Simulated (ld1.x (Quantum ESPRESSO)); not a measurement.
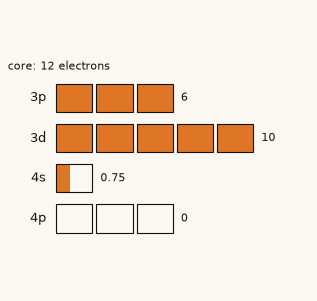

The valence shells of the reference configuration: a box for each of the 2l + 1 orbitals, shaded by the share of the shell that is filled, with the electron count at the right.

## Pseudopotential generation: Cu (part 1 of 2)

Copper (Cu, Z = 29), core [Ne] 3s2, reference valence 3p6 3d10 4s0.75 4p0 (an ion of charge +0.25), valence charge 17. Computed at this level: PAW potential, LDA (PZ), scalar-relativistic, made with ld1.x (Quantum ESPRESSO) 7.5.

## Input file
```
 &input
   title='Cu', zed=29., rel=1, dft='PZ', iswitch=3,
   config='[Ar] 3d10 4s0.75 4p0',
   nld=3, rlderiv=2.25, eminld=-7.0, emaxld=5.0, deld=0.02
 /
 &inputp
   pseudotype=3, lpaw=.true., tm=.true., lloc=-1, rcloc=0.80,
   nlcc=.true., rcore=0.60,
   which_augfun='GAUSS', rmatch_augfun=0.90,
   file_pseudopw='Cu.UPF', file_wfcaegen='ae.wfc', file_wfcncgen='nc.wfc', file_beta='beta', file_chi='chi', file_wfcusgen='us.wfc'
 /
6
4S  1  0   0.75   0.00  1.60  2.05  0.0
4S  1  0   0.00  -0.10  1.60  2.05  0.0
3P  2  1   6.00   0.00  1.30  1.55  0.0
4P  3  1   0.00   0.00  1.30  1.55  0.0
3D  3  2  10.00   0.00  0.95  1.05  0.0
3D  3  2   0.00   1.30  0.95  1.05  0.0
 &test
   configts(1)='3p6 3d10 4s0.75 4p0'
 /
```

## Input of the test run
```
 &input
   title='Cu', zed=29., rel=1, dft='PZ', iswitch=2,
   config='[Ar] 3d10 4s0.75 4p0'
 /
 &test
   file_pseudo='Cu.UPF', nconf=10,
   configts(1)='3p6 3d10 4s0.75 4p0',
   configts(2)='3p6 3d10 4s1 4p0',
   configts(3)='3p6 3d10 4s0 4p0',
   configts(4)='3p6 3d9 4s0 4p0',
   configts(5)='3p6 3d9 4s2 4p0',
   configts(6)='3p6 3d10 4s0 4p1',
   configts(7)='3p6 3d10 4s0.5 4p0',
   configts(8)='3p5 3d10 4s1 4p0',
   configts(9)='3p6 3d10 4s0.75 4p0', lsdts(9)=1,
   configts(10)='3p6 3d10 4s1 4p0', lsdts(10)=1
 /
```

Run as:
```bash
ld1.x < Cu.in > Cu.out
```

## Output
```
     Program LD1 v.7.5
     --------------------------- All-electron run ----------------------------

     Cu
     scalar relativistic calculation

     atomic number is 29.00
     dft =PZ   lsd =0 sic =0 latt =0  beta=0.20 tr2=1.0E-14
     Exchange-correlation= PZ
                           (   1   1   0   0   0   0   0)
     mesh =1199 r(mesh) = 100.25372 a.u. xmin = -7.00 dx = 0.01250
     1 Ry =  13.60569312 eV, c = 137.03599908

     n l     nl                  e(Ry)          e(Ha)          e(eV)
     1 0     1S 1( 2.00)      -649.3890      -324.6945     -8835.3881
     2 0     2S 1( 2.00)       -78.0820       -39.0410     -1062.3592
     2 1     2P 1( 6.00)       -67.5010       -33.7505      -918.3984
     3 0     3S 1( 2.00)        -8.5375        -4.2687      -116.1582
     3 1     3P 1( 6.00)        -5.4423        -2.7212       -74.0465
     3 2     3D 1(10.00)        -0.5393        -0.2697        -7.3376
     4 0     4S 1( 0.75)        -0.4846        -0.2423        -6.5927
     4 1     4P 1( 0.00)        -0.1552        -0.0776        -2.1109

     final scf error:  1.6E-15 reached in  22 iterations

     Etot =   -3304.413045 Ry,   -1652.206523 Ha,  -44958.829848 eV

     Ekin =    3352.191254 Ry,    1676.095627 Ha,   45608.885491 eV
     Encl =   -7957.920172 Ry,   -3978.960086 Ha, -108273.019757 eV
     Eh   =    1431.030712 Ry,     715.515356 Ha,   19470.164715 eV
     Exc  =    -129.714839 Ry,     -64.857420 Ha,   -1764.860297 eV

     normalization and overlap integrals

     s(1S/1S) =  1.000000  <r> =   0.0522  <r2> =    0.0037  r(max) =   0.0341
     s(2S/2S) =  1.000000  <r> =   0.2357  <r2> =    0.0655  r(max) =   0.1960
     s(2P/2P) =  1.000000  <r> =   0.2066  <r2> =    0.0524  r(max) =   0.1585
     s(3S/3S) =  1.000000  <r> =   0.7134  <r2> =    0.5892  r(max) =   0.6112
     s(3P/3P) =  1.000000  <r> =   0.7505  <r2> =    0.6676  r(max) =   0.6189
     s(3D/3D) =  1.000000  <r> =   1.0389  <r2> =    1.5300  r(max) =   0.5961
     s(4S/4S) =  1.000000  <r> =   2.7937  <r2> =    9.1348  r(max) =   2.2149
     s(4P/4P) =  1.000000  <r> =   4.2101  <r2> =   21.3284  r(max) =   3.1826

     ------------------------ End of All-electron run ------------------------

     --------------------- Generating PAW atomic setup --------------------

      Generating local potential from pseudized AE potential:
      Matching radius rcloc =   0.8000

      Local pseudo, rcloc= 0.805 Estimated cut-off energy=    38.35 Ry

      Computing core charge for nlcc:

       r > 0.60 : true rho core
       r < 0.60 : rho core = a sin(br)/r    a=   7.72  b=   3.63

      Integrated core pseudo-charge :   2.52
      Wfc-us  4S rcutus= 2.029  Estimated cut-off energy=    10.51 Ry
      Wfc-us  4S rcutus= 2.029  Estimated cut-off energy=    11.05 Ry
      Wfc-us  3P rcutus= 1.541  Estimated cut-off energy=    36.55 Ry
      Wfc-us  4P rcutus= 1.541  Estimated cut-off energy=    69.38 Ry
      Wfc-us  3D rcutus= 1.059  Estimated cut-off energy=   101.92 Ry
      Wfc-us  3D rcutus= 1.059  Estimated cut-off energy=   115.16 Ry

     Required augmentation: GAUSS   radius:    0.900000
     Message from routine us2paw:
     GAUSS augmentation functions are ususally harder than BESSEL; use BESSEL instead unless you have discontinuity in local potential

     Estimated PAW energy = -392.666568 Ryd

     The PAW screened D coefficients
     0.90907     0.93256     0.00000     0.00000     0.00000     0.00000
     0.93256     0.95696     0.00000     0.00000     0.00000     0.00000
     0.00000     0.00000    -3.43824     1.19785     0.00000     0.00000
     0.00000     0.00000     1.19785     0.68365     0.00000     0.00000
     0.00000     0.00000     0.00000     0.00000    -1.51792    -0.91325
     0.00000     0.00000     0.00000     0.00000    -0.91325    -0.51953

     The PAW descreened D coefficients (US)
    -1.62127    -1.67011     0.00000     0.00000     0.00000     0.00000
    -1.67011    -1.71954     0.00000     0.00000     0.00000     0.00000
     0.00000     0.00000    20.87657    -2.83824     0.00000     0.00000
     0.00000     0.00000    -2.83824    -3.97142     0.00000     0.00000
     0.00000     0.00000     0.00000     0.00000     7.43701     5.53255
     0.00000     0.00000     0.00000     0.00000     5.53255     4.11527

     ------------------- End of pseudopotential generation -------------------

     --------------------------- All-electron run ----------------------------

     Cu
     scalar relativistic calculation

     atomic number is 29.00
     dft = SLA  PZ   NOGX NOGC   lsd =0 sic =0 latt =0  beta=0.20 tr2=1.0E-14
     Exchange-correlation=  SLA  PZ   NOGX NOGC
                           (   1   1   0   0   0   0   0)
     mesh =1199 r(mesh) = 100.25372 a.u. xmin = -7.00 dx = 0.01250
     1 Ry =  13.60569312 eV, c = 137.03599908

     n l     nl                  e(Ry)          e(Ha)          e(eV)
     1 0     1S 1( 2.00)      -649.3890      -324.6945     -8835.3881
     2 0     2S 1( 2.00)       -78.0820       -39.0410     -1062.3592
     2 1     2P 1( 6.00)       -67.5010       -33.7505      -918.3984
     3 0     3S 1( 2.00)        -8.5375        -4.2687      -116.1582
     3 1     3P 1( 6.00)        -5.4423        -2.7212       -74.0465
     3 2     3D 1(10.00)        -0.5393        -0.2697        -7.3376
     4 0     4S 1( 0.75)        -0.4846        -0.2423        -6.5927
     4 1     4P 1( 0.00)        -0.1552        -0.0776        -2.1109

     final scf error:  1.6E-15 reached in  22 iterations

     Etot =   -3304.413045 Ry,   -1652.206523 Ha,  -44958.829848 eV

     Ekin =    3352.191254 Ry,    1676.095627 Ha,   45608.885491 eV
     Encl =   -7957.920172 Ry,   -3978.960086 Ha, -108273.019757 eV
     Eh   =    1431.030712 Ry,     715.515356 Ha,   19470.164715 eV
     Exc  =    -129.714839 Ry,     -64.857420 Ha,   -1764.860297 eV

     normalization and overlap integrals

     s(1S/1S) =  1.000000  <r> =   0.0522  <r2> =    0.0037  r(max) =   0.0341
     s(2S/2S) =  1.000000  <r> =   0.2357  <r2> =    0.0655  r(max) =   0.1960
     s(2P/2P) =  1.000000  <r> =   0.2066  <r2> =    0.0524  r(max) =   0.1585
     s(3S/3S) =  1.000000  <r> =   0.7134  <r2> =    0.5892  r(max) =   0.6112
     s(3P/3P) =  1.000000  <r> =   0.7505  <r2> =    0.6676  r(max) =   0.6189
     s(3D/3D) =  1.000000  <r> =   1.0389  <r2> =    1.5300  r(max) =   0.5961
     s(4S/4S) =  1.000000  <r> =   2.7937  <r2> =    9.1348  r(max) =   2.2149
     s(4P/4P) =  1.000000  <r> =   4.2101  <r2> =   21.3284  r(max) =   3.1826

     ------------------------ End of All-electron run ------------------------

     Computing logarithmic derivative in   2.25686
     Computing logarithmic derivative in   2.25686
     Computing the partial wave expansion
     R is outside the sphere for l=    0 j= 0.00
     R is outside the sphere for l=    0 j= 0.00
     R is outside the sphere for l=    1 j= 0.00
     R is outside the sphere for l=    1 j= 0.00
     R is outside the sphere for l=    2 j= 0.00
     R is outside the sphere for l=    2 j= 0.00

     ---------------------- Testing the pseudopotential ----------------------

     Cu
     scalar relativistic calculation

     atomic number is 29.00   valence charge is 17.00
     dft = SLA  PZ   NOGX NOGC   lsd =0 sic =0 latt =0  beta=0.20 tr2=1.0E-14
     mesh =1199 r(mesh) = 100.25372 xmin = -7.00 dx = 0.01250

     n l     nl             e AE (Ry)        e PS (Ry)    De AE-PS (Ry)
     2 1     3P   1( 6.00)       -5.44232       -5.44234        0.00002
     3 2     3D   1(10.00)       -0.53930       -0.53933        0.00003
     1 0     4S   1( 0.75)       -0.48455       -0.48457        0.00001
     3 1     4P   1( 0.00)       -0.15515       -0.15516        0.00001

     eps = 1.2E-15  iter = 10

     Etot =   -3304.413045 Ry,   -1652.206523 Ha,  -44958.829848 eV
     Etotps =  -392.666609 Ry,    -196.333305 Ha,   -5342.501383 eV

     Ekin =     370.212766 Ry,     185.106383 Ha,    5037.001291 eV
     Encl =    -904.944912 Ry,    -452.472456 Ha,  -12312.402768 eV
     Ehrt =     271.780329 Ry,     135.890164 Ha,    3697.759751 eV
     Ecxc =    -129.714792 Ry,     -64.857396 Ha,   -1764.859657 eV
     (Ecc =      -3.584191 Ry,      -1.792095 Ha,     -48.765400 eV)

     ---------------------- End of pseudopotential test ----------------------
```

## Output of the test run (extracts)
```
     ---------------------- Testing the pseudopotential ----------------------

     Cu
     scalar relativistic calculation

     atomic number is 29.00   valence charge is 17.00
     dft =SLA  PZ   NOGX NOGC   lsd =0 sic =0 latt =0  beta=0.20 tr2=1.0E-14
     mesh =1199 r(mesh) = 100.25372 xmin = -7.00 dx = 0.01250

     n l     nl             e AE (Ry)        e PS (Ry)    De AE-PS (Ry)
     2 1     3P   1( 6.00)       -5.44232       -5.44234        0.00002
     3 2     3D   1(10.00)       -0.53930       -0.53933        0.00003
     1 0     4S   1( 0.75)       -0.48455       -0.48457        0.00001
     3 1     4P   1( 0.00)       -0.15515       -0.15516        0.00001

     eps = 1.2E-15  iter = 10

     Etot =   -3304.413045 Ry,   -1652.206523 Ha,  -44958.829848 eV
     Etotps =  -392.666609 Ry,    -196.333305 Ha,   -5342.501383 eV

     Ekin =     370.212766 Ry,     185.106383 Ha,    5037.001291 eV
     Encl =    -904.944912 Ry,    -452.472456 Ha,  -12312.402768 eV
     Ehrt =     271.780329 Ry,     135.890164 Ha,    3697.759751 eV
     Ecxc =    -129.714792 Ry,     -64.857396 Ha,   -1764.859657 eV
     (Ecc =      -3.584191 Ry,      -1.792095 Ha,     -48.765400 eV)

     ---------------------- End of pseudopotential test ----------------------

     ---------------------- Testing the pseudopotential ----------------------

     Cu
     scalar relativistic calculation

     atomic number is 29.00   valence charge is 17.00
     dft =SLA  PZ   NOGX NOGC   lsd =0 sic =0 latt =0  beta=0.20 tr2=1.0E-14
     mesh =1199 r(mesh) = 100.25372 xmin = -7.00 dx = 0.01250

     n l     nl             e AE (Ry)        e PS (Ry)    De AE-PS (Ry)
     2 1     3P   1( 6.00)       -5.29424       -5.29426        0.00001
     3 2     3D   1(10.00)       -0.39133       -0.39140        0.00007
     1 0     4S   1( 1.00)       -0.35756       -0.35769        0.00013
     3 1     4P   1( 0.00)       -0.05769       -0.05769       -0.00001

     eps = 3.2E-15  iter = 15

     Etot =   -3304.518170 Ry,   -1652.259085 Ha,  -44960.260135 eV
     Etotps =  -392.771764 Ry,    -196.385882 Ha,   -5343.932093 eV
     dEtot_ae =      -0.105124 Ry
     dEtot_ps =      -0.105155 Ry,   Delta E=       0.000031 Ry

     Ekin =     370.263864 Ry,     185.131932 Ha,    5037.696507 eV
     Encl =    -907.526103 Ry,    -453.763051 Ha,  -12347.521653 eV
     Ehrt =     274.283020 Ry,     137.141510 Ha,    3731.810605 eV
     Ecxc =    -129.792546 Ry,     -64.896273 Ha,   -1765.917551 eV
     (Ecc =      -3.584191 Ry,      -1.792095 Ha,     -48.765400 eV)

     ---------------------- End of pseudopotential test ----------------------

     ---------------------- Testing the pseudopotential ----------------------

     Cu
     scalar relativistic calculation

     atomic number is 29.00   valence charge is 17.00
     dft =SLA  PZ   NOGX NOGC   lsd =0 sic =0 latt =0  beta=0.20 tr2=1.0E-14
     mesh =1199 r(mesh) = 100.25372 xmin = -7.00 dx = 0.01250

     n l     nl             e AE (Ry)        e PS (Ry)    De AE-PS (Ry)
     2 1     3P   1( 6.00)       -5.93481       -5.93483        0.00002
     3 2     3D   1(10.00)       -1.02947       -1.02940       -0.00007
     1 0     4S   1( 0.00)       -0.89362       -0.89271       -0.00091
     3 1     4P   1( 0.00)       -0.48749       -0.48752        0.00003

     eps = 7.8E-16  iter = 17

     Etot =   -3303.898252 Ry,   -1651.949126 Ha,  -44951.825730 eV
     Etotps =  -392.152030 Ry,    -196.076015 Ha,   -5335.500174 eV
     dEtot_ae =       0.514793 Ry
     dEtot_ps =       0.514579 Ry,   Delta E=       0.000214 Ry

     Ekin =     369.572309 Ry,     184.786155 Ha,    5028.287423 eV
     Encl =    -895.960598 Ry,    -447.980299 Ha,  -12190.164948 eV
     Ehrt =     263.697948 Ry,     131.848974 Ha,    3587.793363 eV
     Ecxc =    -129.461689 Ry,     -64.730844 Ha,   -1761.416012 eV
     (Ecc =      -3.584191 Ry,      -1.792095 Ha,     -48.765400 eV)

     ---------------------- End of pseudopotential test ----------------------

     ---------------------- Testing the pseudopotential ----------------------

     Cu
     scalar relativistic calculation

     atomic number is 29.00   valence charge is 17.00
     dft =SLA  PZ   NOGX NOGC   lsd =0 sic =0 latt =0  beta=0.20 tr2=1.0E-14
     mesh =1199 r(mesh) = 100.25372 xmin = -7.00 dx = 0.01250

     n l     nl             e AE (Ry)        e PS (Ry)    De AE-PS (Ry)
     2 1     3P   1( 6.00)       -7.17126       -7.18962        0.01837  !
     3 2     3D   1( 9.00)       -2.20362       -2.22541        0.02179  !
     1 0     4S   1( 0.00)       -1.65738       -1.66104        0.00365
     3 1     4P   1( 0.00)       -1.13097       -1.13871        0.00774  !

     eps = 6.7E-16  iter = 20

     Etot =   -3302.304289 Ry,   -1651.152145 Ha,  -44930.138757 eV
     Etotps =  -390.550207 Ry,    -195.275103 Ha,   -5313.706264 eV
     dEtot_ae =       2.108756 Ry
     dEtot_ps =       2.116402 Ry,   Delta E=      -0.007646 Ry

     Ekin =     362.581023 Ry,     181.290511 Ha,    4933.166125 eV
     Encl =    -869.396558 Ry,    -434.698279 Ha,  -11828.742764 eV
     Ehrt =     244.516604 Ry,     122.258302 Ha,    3326.817881 eV
     Ecxc =    -128.251276 Ry,     -64.125638 Ha,   -1744.947506 eV
     (Ecc =      -3.584191 Ry,      -1.792095 Ha,     -48.765400 eV)

     ---------------------- End of pseudopotential test ----------------------

     ---------------------- Testing the pseudopotential ----------------------

     Cu
     scalar relativistic calculation

     atomic number is 29.00   valence charge is 17.00
     dft =SLA  PZ   NOGX NOGC   lsd =0 sic =0 latt =0  beta=0.20 tr2=1.0E-14
     mesh =1199 r(mesh) = 100.25372 xmin = -7.00 dx = 0.01250

     n l     nl             e AE (Ry)        e PS (Ry)    De AE-PS (Ry)
     2 1     3P   1( 6.00)       -5.67190       -5.67621        0.00430
     3 2     3D   1( 9.00)       -0.71965       -0.72689        0.00724  !
     1 0     4S   1( 2.00)       -0.44448       -0.44566        0.00117
     3 1     4P   1( 0.00)       -0.09477       -0.09448       -0.00029

     eps = 8.4E-15  iter = 18

     Etot =   -3304.370942 Ry,   -1652.185471 Ha,  -44958.256995 eV
     Etotps =  -392.622407 Ry,    -196.311203 Ha,   -5341.899978 eV
     dEtot_ae =       0.042104 Ry
     dEtot_ps =       0.044202 Ry,   Delta E=      -0.002099 Ry

     Ekin =     366.490614 Ry,     183.245307 Ha,    4986.358824 eV
     Encl =    -898.444295 Ry,    -449.222148 Ha,  -12223.957372 eV
     Ehrt =     268.534274 Ry,     134.267137 Ha,    3653.594931 eV
     Ecxc =    -129.202999 Ry,     -64.601500 Ha,   -1757.896361 eV
     (Ecc =      -3.584191 Ry,      -1.792095 Ha,     -48.765400 eV)

     ---------------------- End of pseudopotential test ----------------------

     ---------------------- Testing the pseudopotential ----------------------

     Cu
     scalar relativistic calculation

     atomic number is 29.00   valence charge is 17.00
     dft =SLA  PZ   NOGX NOGC   lsd =0 sic =0 latt =0  beta=0.20 tr2=1.0E-14
     mesh =1199 r(mesh) = 100.25372 xmin = -7.00 dx = 0.01250

     n l     nl             e AE (Ry)        e PS (Ry)    De AE-PS (Ry)
     2 1     3P   1( 6.00)       -5.44939       -5.44993        0.00054
     3 2     3D   1(10.00)       -0.54411       -0.54458        0.00046
     1 0     4S   1( 0.00)       -0.46441       -0.46374       -0.00066
     3 1     4P   1( 1.00)       -0.13637       -0.13634       -0.00002

     eps = 4.0E-16  iter = 23

     Etot =   -3304.205276 Ry,   -1652.102638 Ha,  -44956.003006 eV
     Etotps =  -392.459054 Ry,    -196.229527 Ha,   -5339.677453 eV
     dEtot_ae =       0.207769 Ry
     dEtot_ps =       0.207555 Ry,   Delta E=       0.000214 Ry

     Ekin =     369.577836 Ry,     184.788918 Ha,    5028.362626 eV
     Encl =    -904.060314 Ry,    -452.030157 Ha,  -12300.367201 eV
     Ehrt =     271.691569 Ry,     135.845784 Ha,    3696.552109 eV
     Ecxc =    -129.668145 Ry,     -64.834072 Ha,   -1764.224987 eV
     (Ecc =      -3.584191 Ry,      -1.792095 Ha,     -48.765400 eV)

     ---------------------- End of pseudopotential test ----------------------

     ---------------------- Testing the pseudopotential ----------------------

     Cu
     scalar relativistic calculation

     atomic number is 29.00   valence charge is 17.00
     dft =SLA  PZ   NOGX NOGC   lsd =0 sic =0 latt =0  beta=0.20 tr2=1.0E-14
     mesh =1199 r(mesh) = 100.25372 xmin = -7.00 dx = 0.01250

     n l     nl             e AE (Ry)        e PS (Ry)    De AE-PS (Ry)
     2 1     3P   1( 6.00)       -5.59907       -5.59910        0.00003
     3 2     3D   1(10.00)       -0.69563       -0.69563       -0.00001
     1 0     4S   1( 0.50)       -0.61713       -0.61694       -0.00019
     3 1     4P   1( 0.00)       -0.26113       -0.26116        0.00004

     eps = 5.9E-15  iter = 14

     Etot =   -3304.275454 Ry,   -1652.137727 Ha,  -44956.957823 eV
     Etotps =  -392.529024 Ry,    -196.264512 Ha,   -5340.629442 eV
     dEtot_ae =       0.137591 Ry
     dEtot_ps =       0.137585 Ry,   Delta E=       0.000006 Ry

     Ekin =     370.081164 Ry,     185.040582 Ha,    5035.210743 eV
     Encl =    -902.146702 Ry,    -451.073351 Ha,  -12274.331180 eV
     Ehrt =     269.169196 Ry,     134.584598 Ha,    3662.233475 eV
     Ecxc =    -129.632681 Ry,     -64.816341 Ha,   -1763.742480 eV
     (Ecc =      -3.584191 Ry,      -1.792095 Ha,     -48.765400 eV)

     ---------------------- End of pseudopotential test ----------------------

     ---------------------- Testing the pseudopotential ----------------------

     Cu
     scalar relativistic calculation

     atomic number is 29.00   valence charge is 17.00
     dft =SLA  PZ   NOGX NOGC   lsd =0 sic =0 latt =0  beta=0.20 tr2=1.0E-14
     mesh =1199 r(mesh) = 100.25372 xmin = -7.00 dx = 0.01250

     n l     nl             e AE (Ry)        e PS (Ry)    De AE-PS (Ry)
     2 1     3P   1( 5.00)       -6.44892       -6.45550        0.00657  !
     3 2     3D   1(10.00)       -1.47051       -1.47766        0.00715  !
     1 0     4S   1( 1.00)       -1.03140       -1.03382        0.00243
     3 1     4P   1( 0.00)       -0.58398       -0.59069        0.00672  !

     eps = 7.9E-15  iter = 21

     Etot =   -3298.677588 Ry,   -1649.338794 Ha,  -44880.794978 eV
     Etotps =  -386.926646 Ry,    -193.463323 Ha,   -5264.405213 eV
     dEtot_ae =       5.735457 Ry
     dEtot_ps =       5.739963 Ry,   Delta E=      -0.004505 Ry

     Ekin =     360.096012 Ry,     180.048006 Ha,    4899.355839 eV
     Encl =    -874.643813 Ry,    -437.321907 Ha,  -11900.135315 eV
     Ehrt =     256.066997 Ry,     128.033499 Ha,    3483.968982 eV
     Ecxc =    -128.445843 Ry,     -64.222921 Ha,   -1747.594719 eV
     (Ecc =      -3.584191 Ry,      -1.792095 Ha,     -48.765400 eV)

     ---------------------- End of pseudopotential test ----------------------
```

(Continued in part 2.) Outcome of the run: generated, but the overlap operator is not positive, so unusable.

Timing: the calculation behind this took 1.9 s (wall time) on one thread (processor not recorded).
